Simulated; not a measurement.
**CH$_{6}$ClNSi$_{2}$: molecular dynamics (part 1 of 4)**

The run: molecular dynamics of CH$_{6}$ClNSi$_{2}$. Method and program: RKS r2SCAN/def2-SVP.

It belongs to a series of runs on one base structure; here: dynamics from the highest image of the converged band. Figures and captions count atoms from 1; the log counts them from 0 in places.

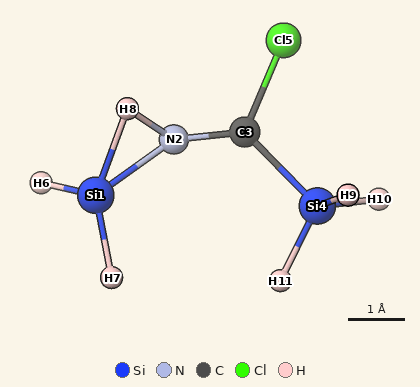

The structure as given in the input (ball-and-stick view, seen on its broad side; atoms are numbered from 1 in the order of the input).

Key numbers

| quantity | value |
| --- | --- |
| outcome | finished |
| mean temperature over the second half | 663 K |
| trajectory | 200 steps, 100 fs |
| ensemble | nve |
| temperature in the input | 300.0 K |
| time step | 0.5 fs |
| potential energy (last step) | −30885.7687 eV |
| mean-field energy (last step) | −30885.7687 eV |
| largest force (length of the vector) (last step) | 4.057 eV/Å |
| hardware | 2 threads of Intel Xeon (Sapphire Rapids), 16 GiB of memory available, shared host |
| wall time | 8.7 min (CPU time 17 min) |
| peak memory | 0.2 GiB |

Remarks

So short a trajectory is not equilibrated.

Input file
```yaml
crystal:
  periodic: [false, false, false]
  atoms:
    - { symbol: Si, position_ang: [-2.073066, 0.080165, 0.774431] }
    - { symbol: "N", position_ang: [-0.458277, 0.80722, 0.588574] }
    - { symbol: C, position_ang: [0.75158, 0.561574, 0.242539] }
    - { symbol: Si, position_ang: [1.396454, -0.733758, -0.967502] }
    - { symbol: Cl, position_ang: [2.054615, 1.52634, 0.989142] }
    - { symbol: H, position_ang: [-2.992352, 1.247243, 0.649254] }
    - { symbol: H, position_ang: [-2.426706, -0.974681, -0.241316] }
    - { symbol: H, position_ang: [-0.862833, 0.635342, 1.808237] }
    - { symbol: H, position_ang: [2.143074, -1.787705, -0.218007] }
    - { symbol: H, position_ang: [2.308569, -0.075974, -1.943183] }
    - { symbol: H, position_ang: [0.224443, -1.342769, -1.661569] }
basis:
  gaussian: { orbitals: def2-SVP }
hamiltonian:
  xc: r2scan
md:
  timestep: 0.5
  n_steps: 200
  ensemble: nve
  temperature: 300.0
  initial_velocities: maxwell_boltzmann
  seed: 11414
```

Run as:
```bash
dft run input.yaml --threads 2 --pin off --max-ram 3072MiB --backend cpu --events-out ev --progress --plain --runs-dir out
```

The program's output
```
Engine: dft, x86_64-unknown-linux-gnu
Functional definition: r2SCAN
  parameter k0 = 0.174
  parameter k1 = 0.065
  parameter a1 = 4.9479
  exchange = r2scan_x(k0 = k0, k1 = k1, a1 = a1)
  correlation = r2scan_c
1265 factors; their error is unknown
mean field evaluation 1: about -30878.9637 eV, gradient 5.1e1 eV
mean field evaluation 2: about -30842.2470 eV, gradient 1.2e2 eV
mean field evaluation 4: about -30884.6582 eV, gradient 1.1e1 eV
mean field evaluation 8: about -30885.1849 eV, gradient 2.1e-1 eV
mean field evaluation 16: about -30885.0866 eV, gradient 4.7e-4 eV
mean field -30885.08660818 eV, -1135.0059981871 hartree, gradient 4.2e-5 eV, S^2 0.000000; 0 other end points of the search recorded, 0 dependent functions left out
the calculation of the forces begins
reference -30885.08661883 eV, -1135.0059985786 hartree; 32, 32 occupied and 80, 80 virtual orbitals, 1265 factors
md step     0: t =     0.00 fs  T =   300.0 K  F+E_penalty+E_count = -30885.08660818 eV  E_kin = 0.349002 eV  conserved = -30884.73760618 eV  (30 SCF iters)
these checks for a lower state are left out or cut short: starts, cluster_reference, orbital_swaps, neighbouring_geometries, increment
1265 factors; their error is unknown
mean field -30885.08438351 eV, -1135.0059164321 hartree, gradient 1.8e-5 eV, S^2 0.000000; 0 other end points of the search recorded, 0 dependent functions left out
the calculation of the forces begins
reference -30885.08439417 eV, -1135.0059168237 hartree; 32, 32 occupied and 80, 80 virtual orbitals, 1265 factors
md step     1: t =     0.50 fs  T =   298.1 K  F+E_penalty+E_count = -30885.08438351 eV  E_kin = 0.346792 eV  conserved = -30884.73759179 eV  (34 SCF iters)
[... from here on the SCF iterations and repeated set-up lines of each step are left out, up to the last step ...]
md step     2: t =     1.00 fs  T =   292.6 K  F+E_penalty+E_count = -30885.07794619 eV  E_kin = 0.340396 eV  conserved = -30884.73755052 eV  (34 SCF iters)
md step     3: t =     1.50 fs  T =   284.1 K  F+E_penalty+E_count = -30885.06795842 eV  E_kin = 0.330469 eV  conserved = -30884.73748962 eV  (35 SCF iters)
md step     4: t =     2.00 fs  T =   273.3 K  F+E_penalty+E_count = -30885.05538934 eV  E_kin = 0.317970 eV  conserved = -30884.73741929 eV  (35 SCF iters)
md step     5: t =     2.50 fs  T =   261.3 K  F+E_penalty+E_count = -30885.04136060 eV  E_kin = 0.304011 eV  conserved = -30884.73735008 eV  (35 SCF iters)
md step     6: t =     3.00 fs  T =   249.0 K  F+E_penalty+E_count = -30885.02698508 eV  E_kin = 0.289695 eV  conserved = -30884.73729001 eV  (35 SCF iters)
md step     7: t =     3.50 fs  T =   237.2 K  F+E_penalty+E_count = -30885.01322537 eV  E_kin = 0.275979 eV  conserved = -30884.73724655 eV  (36 SCF iters)
md step     8: t =     4.00 fs  T =   226.6 K  F+E_penalty+E_count = -30885.00078003 eV  E_kin = 0.263556 eV  conserved = -30884.73722404 eV  (36 SCF iters)
md step     9: t =     4.50 fs  T =   217.3 K  F+E_penalty+E_count = -30884.99001618 eV  E_kin = 0.252793 eV  conserved = -30884.73722315 eV  (35 SCF iters)
md step    10: t =     5.00 fs  T =   209.5 K  F+E_penalty+E_count = -30884.98095323 eV  E_kin = 0.243711 eV  conserved = -30884.73724176 eV  (35 SCF iters)
md step    11: t =     5.50 fs  T =   202.9 K  F+E_penalty+E_count = -30884.97329533 eV  E_kin = 0.236020 eV  conserved = -30884.73727515 eV  (34 SCF iters)
md step    12: t =     6.00 fs  T =   197.0 K  F+E_penalty+E_count = -30884.96650862 eV  E_kin = 0.229191 eV  conserved = -30884.73731756 eV  (35 SCF iters)
md step    13: t =     6.50 fs  T =   191.3 K  F+E_penalty+E_count = -30884.95992818 eV  E_kin = 0.222568 eV  conserved = -30884.73735977 eV  (35 SCF iters)
md step    14: t =     7.00 fs  T =   185.2 K  F+E_penalty+E_count = -30884.95289234 eV  E_kin = 0.215499 eV  conserved = -30884.73739341 eV  (35 SCF iters)
md step    15: t =     7.50 fs  T =   178.3 K  F+E_penalty+E_count = -30884.94487755 eV  E_kin = 0.207467 eV  conserved = -30884.73741022 eV  (35 SCF iters)
md step    16: t =     8.00 fs  T =   170.4 K  F+E_penalty+E_count = -30884.93562557 eV  E_kin = 0.198221 eV  conserved = -30884.73740496 eV  (36 SCF iters)
md step    17: t =     8.50 fs  T =   161.5 K  F+E_penalty+E_count = -30884.92523662 eV  E_kin = 0.187863 eV  conserved = -30884.73737385 eV  (30 SCF iters)
md step    18: t =     9.00 fs  T =   152.1 K  F+E_penalty+E_count = -30884.91422030 eV  E_kin = 0.176902 eV  conserved = -30884.73731783 eV  (35 SCF iters)
md step    19: t =     9.50 fs  T =   142.9 K  F+E_penalty+E_count = -30884.90347976 eV  E_kin = 0.166238 eV  conserved = -30884.73724149 eV  (36 SCF iters)
md step    20: t =    10.00 fs  T =   135.0 K  F+E_penalty+E_count = -30884.89422925 eV  E_kin = 0.157074 eV  conserved = -30884.73715574 eV  (35 SCF iters)
md step    21: t =    10.50 fs  T =   129.6 K  F+E_penalty+E_count = -30884.88783830 eV  E_kin = 0.150767 eV  conserved = -30884.73707139 eV  (35 SCF iters)
md step    22: t =    11.00 fs  T =   127.8 K  F+E_penalty+E_count = -30884.88564454 eV  E_kin = 0.148643 eV  conserved = -30884.73700152 eV  (35 SCF iters)
md step    23: t =    11.50 fs  T =   130.5 K  F+E_penalty+E_count = -30884.88875839 eV  E_kin = 0.151803 eV  conserved = -30884.73695531 eV  (34 SCF iters)
md step    24: t =    12.00 fs  T =   138.4 K  F+E_penalty+E_count = -30884.89791961 eV  E_kin = 0.160983 eV  conserved = -30884.73693691 eV  (34 SCF iters)
md step    25: t =    12.50 fs  T =   151.7 K  F+E_penalty+E_count = -30884.91343757 eV  E_kin = 0.176494 eV  conserved = -30884.73694336 eV  (34 SCF iters)
md step    26: t =    13.00 fs  T =   170.4 K  F+E_penalty+E_count = -30884.93523580 eV  E_kin = 0.198268 eV  conserved = -30884.73696798 eV  (34 SCF iters)
md step    27: t =    13.50 fs  T =   194.2 K  F+E_penalty+E_count = -30884.96297382 eV  E_kin = 0.225973 eV  conserved = -30884.73700122 eV  (35 SCF iters)
md step    28: t =    14.00 fs  T =   222.8 K  F+E_penalty+E_count = -30884.99620368 eV  E_kin = 0.259167 eV  conserved = -30884.73703712 eV  (35 SCF iters)
md step    29: t =    14.50 fs  T =   255.6 K  F+E_penalty+E_count = -30885.03448196 eV  E_kin = 0.297404 eV  conserved = -30884.73707790 eV  (33 SCF iters)
md step    30: t =    15.00 fs  T =   292.5 K  F+E_penalty+E_count = -30885.07736441 eV  E_kin = 0.340227 eV  conserved = -30884.73713787 eV  (34 SCF iters)
md step    31: t =    15.50 fs  T =   332.7 K  F+E_penalty+E_count = -30885.12423410 eV  E_kin = 0.386992 eV  conserved = -30884.73724223 eV  (34 SCF iters)
md step    32: t =    16.00 fs  T =   375.3 K  F+E_penalty+E_count = -30885.17398756 eV  E_kin = 0.436574 eV  conserved = -30884.73741349 eV  (33 SCF iters)
md step    33: t =    16.50 fs  T =   418.7 K  F+E_penalty+E_count = -30885.22475260 eV  E_kin = 0.487106 eV  conserved = -30884.73764701 eV  (33 SCF iters)
md step    34: t =    17.00 fs  T =   460.8 K  F+E_penalty+E_count = -30885.27399832 eV  E_kin = 0.536120 eV  conserved = -30884.73787875 eV  (32 SCF iters)
md step    35: t =    17.50 fs  T =   499.9 K  F+E_penalty+E_count = -30885.31948703 eV  E_kin = 0.581523 eV  conserved = -30884.73796404 eV  (30 SCF iters)
md step    36: t =    18.00 fs  T =   535.9 K  F+E_penalty+E_count = -30885.36121745 eV  E_kin = 0.623467 eV  conserved = -30884.73775039 eV  (33 SCF iters)
md step    37: t =    18.50 fs  T =   572.5 K  F+E_penalty+E_count = -30885.40330592 eV  E_kin = 0.666050 eV  conserved = -30884.73725617 eV  (33 SCF iters)
md step    38: t =    19.00 fs  T =   615.9 K  F+E_penalty+E_count = -30885.45335318 eV  E_kin = 0.716528 eV  conserved = -30884.73682499 eV  (32 SCF iters)
md step    39: t =    19.50 fs  T =   671.0 K  F+E_penalty+E_count = -30885.51750322 eV  E_kin = 0.780546 eV  conserved = -30884.73695768 eV  (33 SCF iters)
md step    40: t =    20.00 fs  T =   735.8 K  F+E_penalty+E_count = -30885.59377951 eV  E_kin = 0.855953 eV  conserved = -30884.73782623 eV  (33 SCF iters)
md step    41: t =    20.50 fs  T =   800.4 K  F+E_penalty+E_count = -30885.67014783 eV  E_kin = 0.931128 eV  conserved = -30884.73902016 eV  (32 SCF iters)
md step    42: t =    21.00 fs  T =   851.4 K  F+E_penalty+E_count = -30885.73037543 eV  E_kin = 0.990474 eV  conserved = -30884.73990104 eV  (32 SCF iters)
md step    43: t =    21.50 fs  T =   879.2 K  F+E_penalty+E_count = -30885.76288071 eV  E_kin = 1.022755 eV  conserved = -30884.74012586 eV  (32 SCF iters)
md step    44: t =    22.00 fs  T =   881.8 K  F+E_penalty+E_count = -30885.76557758 eV  E_kin = 1.025804 eV  conserved = -30884.73977354 eV  (33 SCF iters)
md step    45: t =    22.50 fs  T =   864.5 K  F+E_penalty+E_count = -30885.74482887 eV  E_kin = 1.005701 eV  conserved = -30884.73912742 eV  (33 SCF iters)
md step    46: t =    23.00 fs  T =   836.3 K  F+E_penalty+E_count = -30885.71137566 eV  E_kin = 0.972930 eV  conserved = -30884.73844521 eV  (33 SCF iters)
md step    47: t =    23.50 fs  T =   806.8 K  F+E_penalty+E_count = -30885.67647807 eV  E_kin = 0.938602 eV  conserved = -30884.73787637 eV  (33 SCF iters)
md step    48: t =    24.00 fs  T =   784.1 K  F+E_penalty+E_count = -30885.64960150 eV  E_kin = 0.912127 eV  conserved = -30884.73747439 eV  (33 SCF iters)
md step    49: t =    24.50 fs  T =   773.9 K  F+E_penalty+E_count = -30885.63753093 eV  E_kin = 0.900291 eV  conserved = -30884.73724000 eV  (33 SCF iters)
md step    50: t =    25.00 fs  T =   779.8 K  F+E_penalty+E_count = -30885.64428386 eV  E_kin = 0.907122 eV  conserved = -30884.73716152 eV  (32 SCF iters)
md step    51: t =    25.50 fs  T =   802.9 K  F+E_penalty+E_count = -30885.67123429 eV  E_kin = 0.933996 eV  conserved = -30884.73723791 eV  (32 SCF iters)
md step    52: t =    26.00 fs  T =   842.1 K  F+E_penalty+E_count = -30885.71710780 eV  E_kin = 0.979624 eV  conserved = -30884.73748381 eV  (33 SCF iters)
md step    53: t =    26.50 fs  T =   893.8 K  F+E_penalty+E_count = -30885.77776652 eV  E_kin = 1.039848 eV  conserved = -30884.73791842 eV  (33 SCF iters)
md step    54: t =    27.00 fs  T =   951.9 K  F+E_penalty+E_count = -30885.84595427 eV  E_kin = 1.107420 eV  conserved = -30884.73853469 eV  (30 SCF iters)
md step    55: t =    27.50 fs  T =  1007.6 K  F+E_penalty+E_count = -30885.91146621 eV  E_kin = 1.172216 eV  conserved = -30884.73925009 eV  (33 SCF iters)
md step    56: t =    28.00 fs  T =  1050.9 K  F+E_penalty+E_count = -30885.96246999 eV  E_kin = 1.222611 eV  conserved = -30884.73985885 eV  (33 SCF iters)
md step    57: t =    28.50 fs  T =  1073.3 K  F+E_penalty+E_count = -30885.98861142 eV  E_kin = 1.248560 eV  conserved = -30884.74005169 eV  (33 SCF iters)
md step    58: t =    29.00 fs  T =  1071.0 K  F+E_penalty+E_count = -30885.98552197 eV  E_kin = 1.245936 eV  conserved = -30884.73958579 eV  (33 SCF iters)
md step    59: t =    29.50 fs  T =  1048.3 K  F+E_penalty+E_count = -30885.95818243 eV  E_kin = 1.219585 eV  conserved = -30884.73859745 eV  (32 SCF iters)
md step    60: t =    30.00 fs  T =  1015.4 K  F+E_penalty+E_count = -30885.91899972 eV  E_kin = 1.181303 eV  conserved = -30884.73769628 eV  (32 SCF iters)
md step    61: t =    30.50 fs  T =   981.6 K  F+E_penalty+E_count = -30885.87951002 eV  E_kin = 1.141975 eV  conserved = -30884.73753515 eV  (33 SCF iters)
md step    62: t =    31.00 fs  T =   948.6 K  F+E_penalty+E_count = -30885.84169609 eV  E_kin = 1.103550 eV  conserved = -30884.73814654 eV  (33 SCF iters)
md step    63: t =    31.50 fs  T =   909.9 K  F+E_penalty+E_count = -30885.79747751 eV  E_kin = 1.058555 eV  conserved = -30884.73892249 eV  (32 SCF iters)
md step    64: t =    32.00 fs  T =   857.4 K  F+E_penalty+E_count = -30885.73671253 eV  E_kin = 0.997454 eV  conserved = -30884.73925828 eV  (33 SCF iters)
md step    65: t =    32.50 fs  T =   787.8 K  F+E_penalty+E_count = -30885.65545858 eV  E_kin = 0.916460 eV  conserved = -30884.73899835 eV  (34 SCF iters)
md step    66: t =    33.00 fs  T =   704.8 K  F+E_penalty+E_count = -30885.55826808 eV  E_kin = 0.819909 eV  conserved = -30884.73835879 eV  (34 SCF iters)
md step    67: t =    33.50 fs  T =   616.9 K  F+E_penalty+E_count = -30885.45525194 eV  E_kin = 0.717616 eV  conserved = -30884.73763626 eV  (35 SCF iters)
md step    68: t =    34.00 fs  T =   533.6 K  F+E_penalty+E_count = -30885.35777653 eV  E_kin = 0.620741 eV  conserved = -30884.73703567 eV  (33 SCF iters)
md step    69: t =    34.50 fs  T =   463.1 K  F+E_penalty+E_count = -30885.27533848 eV  E_kin = 0.538689 eV  conserved = -30884.73664900 eV  (35 SCF iters)
md step    70: t =    35.00 fs  T =   410.5 K  F+E_penalty+E_count = -30885.21407397 eV  E_kin = 0.477580 eV  conserved = -30884.73649438 eV  (34 SCF iters)
md step    71: t =    35.50 fs  T =   378.1 K  F+E_penalty+E_count = -30885.17637937 eV  E_kin = 0.439815 eV  conserved = -30884.73656485 eV  (35 SCF iters)
md step    72: t =    36.00 fs  T =   364.6 K  F+E_penalty+E_count = -30885.16098122 eV  E_kin = 0.424128 eV  conserved = -30884.73685285 eV  (54 SCF iters)
md step    73: t =    36.50 fs  T =   366.0 K  F+E_penalty+E_count = -30885.16308549 eV  E_kin = 0.425731 eV  conserved = -30884.73735423 eV  (34 SCF iters)
md step    74: t =    37.00 fs  T =   375.3 K  F+E_penalty+E_count = -30885.17458571 eV  E_kin = 0.436544 eV  conserved = -30884.73804124 eV  (35 SCF iters)
md step    75: t =    37.50 fs  T =   383.3 K  F+E_penalty+E_count = -30885.18471322 eV  E_kin = 0.445899 eV  conserved = -30884.73881405 eV  (34 SCF iters)
md step    76: t =    38.00 fs  T =   380.3 K  F+E_penalty+E_count = -30885.18187254 eV  E_kin = 0.442434 eV  conserved = -30884.73943840 eV  (34 SCF iters)
md step    77: t =    38.50 fs  T =   359.3 K  F+E_penalty+E_count = -30885.15748382 eV  E_kin = 0.417946 eV  conserved = -30884.73953812 eV  (34 SCF iters)
md step    78: t =    39.00 fs  T =   320.5 K  F+E_penalty+E_count = -30885.11164976 eV  E_kin = 0.372872 eV  conserved = -30884.73877727 eV  (34 SCF iters)
md step    79: t =    39.50 fs  T =   275.4 K  F+E_penalty+E_count = -30885.05765104 eV  E_kin = 0.320382 eV  conserved = -30884.73726896 eV  (36 SCF iters)
md step    80: t =    40.00 fs  T =   243.7 K  F+E_penalty+E_count = -30885.01935805 eV  E_kin = 0.283506 eV  conserved = -30884.73585173 eV  (35 SCF iters)
md step    81: t =    40.50 fs  T =   243.1 K  F+E_penalty+E_count = -30885.01837594 eV  E_kin = 0.282796 eV  conserved = -30884.73557965 eV  (34 SCF iters)
md step    82: t =    41.00 fs  T =   276.9 K  F+E_penalty+E_count = -30885.05879031 eV  E_kin = 0.322120 eV  conserved = -30884.73666984 eV  (34 SCF iters)
md step    83: t =    41.50 fs  T =   331.7 K  F+E_penalty+E_count = -30885.12410659 eV  E_kin = 0.385848 eV  conserved = -30884.73825826 eV  (34 SCF iters)
md step    84: t =    42.00 fs  T =   387.1 K  F+E_penalty+E_count = -30885.18962862 eV  E_kin = 0.450297 eV  conserved = -30884.73933112 eV  (34 SCF iters)
md step    85: t =    42.50 fs  T =   428.1 K  F+E_penalty+E_count = -30885.23758330 eV  E_kin = 0.498053 eV  conserved = -30884.73953011 eV  (34 SCF iters)
md step    86: t =    43.00 fs  T =   450.6 K  F+E_penalty+E_count = -30885.26327414 eV  E_kin = 0.524186 eV  conserved = -30884.73908840 eV  (34 SCF iters)
md step    87: t =    43.50 fs  T =   458.9 K  F+E_penalty+E_count = -30885.27229179 eV  E_kin = 0.533892 eV  conserved = -30884.73840021 eV  (34 SCF iters)
md step    88: t =    44.00 fs  T =   461.6 K  F+E_penalty+E_count = -30885.27474910 eV  E_kin = 0.537001 eV  conserved = -30884.73774773 eV  (34 SCF iters)
md step    89: t =    44.50 fs  T =   467.2 K  F+E_penalty+E_count = -30885.28078283 eV  E_kin = 0.543521 eV  conserved = -30884.73726208 eV  (34 SCF iters)
md step    90: t =    45.00 fs  T =   482.5 K  F+E_penalty+E_count = -30885.29825517 eV  E_kin = 0.561280 eV  conserved = -30884.73697538 eV  (34 SCF iters)
md step    91: t =    45.50 fs  T =   511.6 K  F+E_penalty+E_count = -30885.33200162 eV  E_kin = 0.595118 eV  conserved = -30884.73688314 eV  (34 SCF iters)
md step    92: t =    46.00 fs  T =   556.0 K  F+E_penalty+E_count = -30885.38374260 eV  E_kin = 0.646763 eV  conserved = -30884.73697941 eV  (34 SCF iters)
md step    93: t =    46.50 fs  T =   614.5 K  F+E_penalty+E_count = -30885.45210974 eV  E_kin = 0.714843 eV  conserved = -30884.73726645 eV  (33 SCF iters)
md step    94: t =    47.00 fs  T =   683.3 K  F+E_penalty+E_count = -30885.53262296 eV  E_kin = 0.794883 eV  conserved = -30884.73773972 eV  (33 SCF iters)
md step    95: t =    47.50 fs  T =   756.0 K  F+E_penalty+E_count = -30885.61780684 eV  E_kin = 0.879452 eV  conserved = -30884.73835511 eV  (34 SCF iters)
md step    96: t =    48.00 fs  T =   824.3 K  F+E_penalty+E_count = -30885.69792082 eV  E_kin = 0.958931 eV  conserved = -30884.73898982 eV  (33 SCF iters)
md step    97: t =    48.50 fs  T =   879.8 K  F+E_penalty+E_count = -30885.76287827 eV  E_kin = 1.023457 eV  conserved = -30884.73942160 eV  (33 SCF iters)
md step    98: t =    49.00 fs  T =   916.4 K  F+E_penalty+E_count = -30885.80554419 eV  E_kin = 1.066141 eV  conserved = -30884.73940353 eV  (34 SCF iters)
md step    99: t =    49.50 fs  T =   933.8 K  F+E_penalty+E_count = -30885.82524688 eV  E_kin = 1.086379 eV  conserved = -30884.73886786 eV  (33 SCF iters)
md step   100: t =    50.00 fs  T =   937.4 K  F+E_penalty+E_count = -30885.82867053 eV  E_kin = 1.090550 eV  conserved = -30884.73812012 eV  (32 SCF iters)
md step   101: t =    50.50 fs  T =   935.2 K  F+E_penalty+E_count = -30885.82564708 eV  E_kin = 1.087926 eV  conserved = -30884.73772092 eV  (33 SCF iters)
md step   102: t =    51.00 fs  T =   931.5 K  F+E_penalty+E_count = -30885.82166349 eV  E_kin = 1.083670 eV  conserved = -30884.73799371 eV  (33 SCF iters)
md step   103: t =    51.50 fs  T =   924.0 K  F+E_penalty+E_count = -30885.81358901 eV  E_kin = 1.074899 eV  conserved = -30884.73869009 eV  (33 SCF iters)
```
